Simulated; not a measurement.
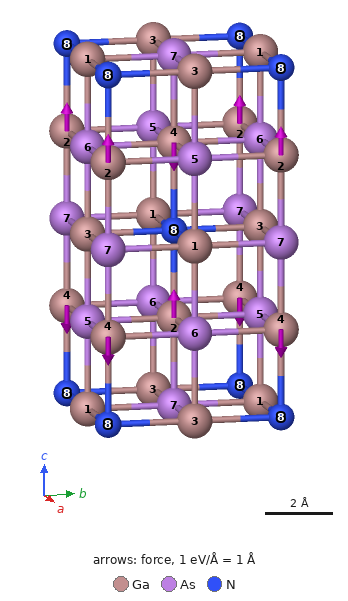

Starting geometry of solid Ga4As3N (a generated structure, set up in I4/mmm) (coarse preliminary run) with the computed forces as purple arrows. A ball-and-stick model of the conventional cell (2 times the calculation's cell), seen slightly off an axis. Lengths and directions refer to the drawn axes.

All numbers below come from DFT PBE, scalar-relativistic, plane waves, PAW. Settings: plane-wave cutoff 420 eV; k-point mesh 4 × 4 × 4; occupations gaussian; smearing width 0.1 eV; no spin polarisation; cell and atoms relaxed; force threshold 0.04 eV/Å; at most 70 steps.

Question: Is this structure relaxed? If not, where do the atoms go?

Answer: It isn't relaxed: the largest force vector, on Ga atoms, is 0.88 eV/Å. The atoms end up moving mostly along the starting forces (cosine between the two patterns 1.00). The largest moves relative to the cell, 0.84 Å, are those of Ga2 and Ga4. Ga4 goes along −c. As and N stay in place. The volume changes by −9.8 %, with a = b 5.384 → 4.997 Å (−7.2 %), c 10.769 → 11.276 Å (+4.7 %). Near-neighbour distances that change, for instance: Ga2–As7 2.692 → 3.661 Å, Ga2–N8 2.692 → 1.977 Å, Ga1–As7 2.692 → 2.499 Å, Ga1–N8 2.692 → 2.499 Å. Near contacts open: Ga2–As7 (2.69 → 3.66 Å), Ga4–As7 (2.69 → 3.66 Å). Among the angles between lasting bonds that change: As5–Ga4–As5 180.0° → 142.7°, Ga2–As6–Ga2 180.0° → 142.7°, Ga1–As6–Ga2 90.0° → 71.4°. The space group stays I4/mmm (No. 139). The energy falls by 243 meV per atom in 7 accepted moves (9 points after the start). Largest force component: 0.88 eV/Å at the start, 0.022 eV/Å at the end. The pressure goes from −6.27 to 0.07 GPa. The line search rejected the trial step at point 7 of the run, counted from 0. At 1 point the geometry stayed and the basis and grid were re-selected for the new cell (energy shift of 0.6 meV per atom at most each time).

Cost: the PBE cell relaxation behind this (8 atoms in its input) took 60 s on one thread of Intel Xeon Platinum 8488C (Sapphire Rapids), with a peak memory of 0.56 GiB. The command was `dft run input.yaml --threads 1 --pin off --max-ram 2560MiB --backend cpu --events-out ev --progress --plain --runs-dir out`. The host was shared, and the program was a development build.
